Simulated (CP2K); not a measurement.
# 1,3,4-thiadiazole: N 1s absorption

The N K edge of one free molecule of 1,3,4-thiadiazole (C₂H₂N₂S), computed by linear-response time-dependent DFT in CP2K (PBE with 45 % exact exchange, aug-cc-pVDZ basis) at a relaxed geometry; the core level is corrected by the GW2X method. Each line is drawn as a Gaussian of 0.4 eV full width. The dashed line marks the ionisation threshold.

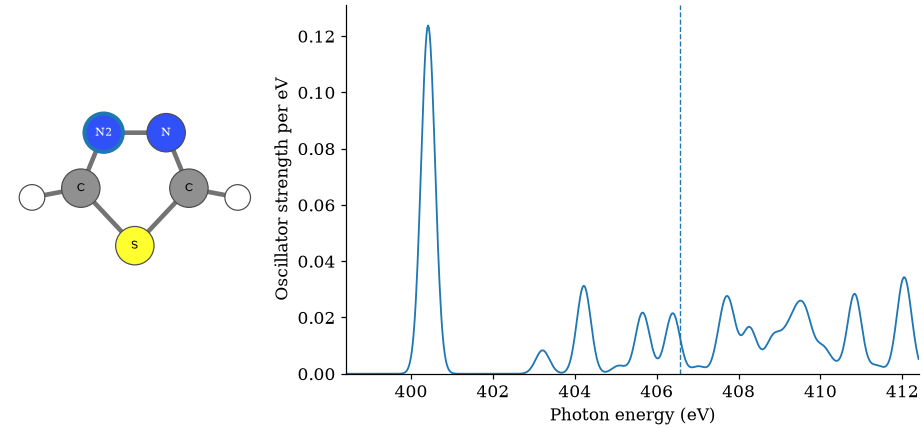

The first maximum lies at 400.4 eV, 6.2 eV below the threshold at 406.6 eV. N2 stands for two atoms with the same bonds; the curves are for one atom. Vibrations are left out, and the scale can be off by about 1 eV. Above the threshold the continuum is cut into single lines by the finite basis, so their positions mean little.

Run time: 15 s on 2 threads of Arm Neoverse V2, shared host (CP2K, core-level spectrum, PBEh(45%), all-electron, C2H2N2S, 7 atoms, basis aug-cc-pVDZ).
